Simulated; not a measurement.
# The potential step between two gates: 2H-WSSe bilayer, 2H (AA')

Two oppositely charged gates put a neutral stack in a displacement field D. The voltage between them is D/ε₀ times an electrical distance, shorter than the real one because the stack screens.

How it was computed: unnamed code, plane waves with PAW datasets (the program's set soft_2), PBE-D3(BJ); isolated slab, charged sheets 5 Å from the outer atoms behind model barriers, atoms held. Voltages count from the uncharged case.

| run | D/ε₀ (V/nm) | step in an electron's potential, upper less lower gate (eV) |
| --- | --- | --- |
| run 1 | −3.619 | −3.187 |
| run 2 | −1.810 | −1.593 |
| run 3 | 0.000 | 0.000 |
| run 4 | 1.810 | 1.590 |
| run 5 | 3.619 | 3.177 |
| run 6 | 5.428 | ? |

**Question.** What value belongs in the row marked “?”, and how far can the other rows tell?

A least-squares line through the 5 rows shown has slope 0.8793 and intercept −0.0026; no row lies more than 0.003 eV off it. The size of the slope, 0.879 nm, is the electrical distance; the sheets are 1.950 nm apart, and screening reaches beyond the outer atoms. At 5.428 it gives 0.8793 × 5.428 + (−0.0026) = 4.770 eV, beyond the rows fitted. Rounding and scatter of the rows alone allow about ±0.004 eV there.

The run itself gives 4.759 eV: a miss of −0.011 eV, or 0.2 % of the value. Screening stays linear to within 1 % over this range.

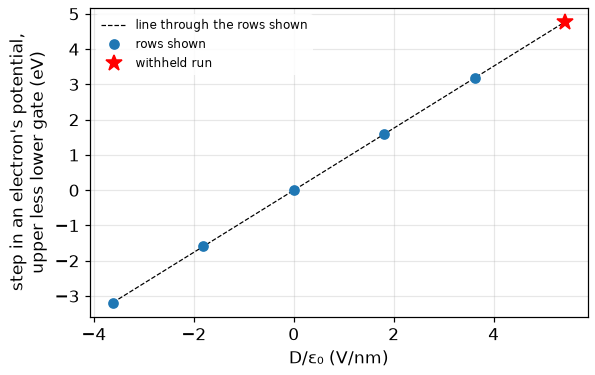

The fit and the withheld run.

Caveats: The gates are model sheets, not atoms. Spin-orbit coupling is left out, which changes the bands of elements this heavy.

Wall times in the study that this comes from, which may hold more runs than are used here (PBE-D3(BJ), WSeS, 6 atoms, cutoff 420 eV), all on 4 threads of Arm Neoverse V1, shared host:

| run | k-mesh | runs | wall time |
| --- | --- | --- | --- |
| cell relaxation | 12×12×1 | 1 | 97 s |
| SCF, bands and DOS | 24×24×1 | 3 | 72 to 80 s each |
| SCF and bands | 24×24×1 | 3 | 77 s each |
